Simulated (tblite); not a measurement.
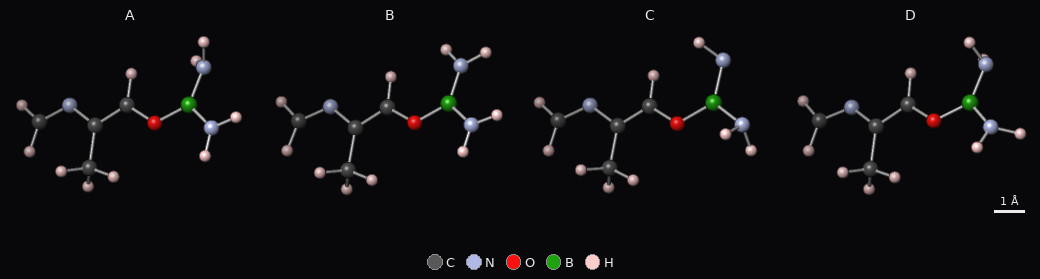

4 geometries from one relaxation of C4H10BN3O, in shuffled order. Style: ball-and-stick. Shown at a tilt.

All numbers below come from tblite 0.8.0, GFN2-xTB geometry optimisation, gas phase. 

Put them in the order of the run, from the start to the converged end.

C, D, A, B. They are steps 0, 37, 55, 115, at +43.9 kcal/mol, +22.0 kcal/mol, +8.01 kcal/mol relative to the last. Over 115 geometry steps the energy falls by 43.9 kcal/mol. The largest move after the best rigid fit is that of an H atom, 1.61 Å. By element the largest moves are H 1.61 Å, N 0.37 Å, B 0.19 Å, C 0.10 Å, O 0.09 Å. Among the contacts that change: B–N 1.529 → 1.408 Å, B–O 1.498 → 1.389 Å, C–N 1.458 → 1.378 Å, C–O 1.387 → 1.337 Å. Bond angles that change, for instance: B–N–H 107.4° → 124.0°, B–N–H 107.1° → 122.7°, B–N–H 107.1° → 121.6°.

Timing: the GFN2-xTB geometry optimisation behind this (19 atoms in its input) took 0.67 s (wall time) on one thread of Arm Neoverse V2, with a peak memory of 0.18 GiB. The host was shared with other jobs.
